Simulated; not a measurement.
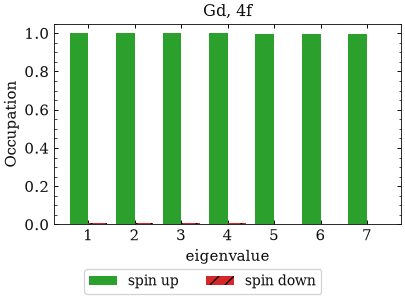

Eigenvalues of the local occupation matrix of the f shell (Löwdin-orthogonalised atomic projectors).

The material is GdSi3, space group Pm-3m (No. 221), 4 atoms in the cell, AuCu3 type; a = 4.18 Å, b = 4.18 Å, c = 4.18 Å, α = 90.00°, β = 90.00°, γ = 90.00°.

Computed with an electronic-structure code: DFT PBE+U, scalar-relativistic, plane waves, PAW, Ueff = 6 eV on Gd f, spin-polarised, 4×4×4 k mesh, Gaussian smearing of 0.05 eV.

What configuration do these occupations show?

Counting eigenvalues over 0.6 as filled, Gd has 7 filled f states (f⁷), 7 up and 0 down; the eigenvalues sum to 7.0.

The structure was built from a prototype or by substitution, so it need not be a known phase. The k mesh is coarse for this system. Spin-orbit coupling is left out, which matters for Gd. Open shells can settle in several states, and this one need not be the lowest.

The PBE+U single point behind this (4 atoms in its input) took 3 s on 2 threads of Arm Neoverse V2, with a peak memory of 0.36 GiB. The host was shared, so the time is rough. The program was a development build.
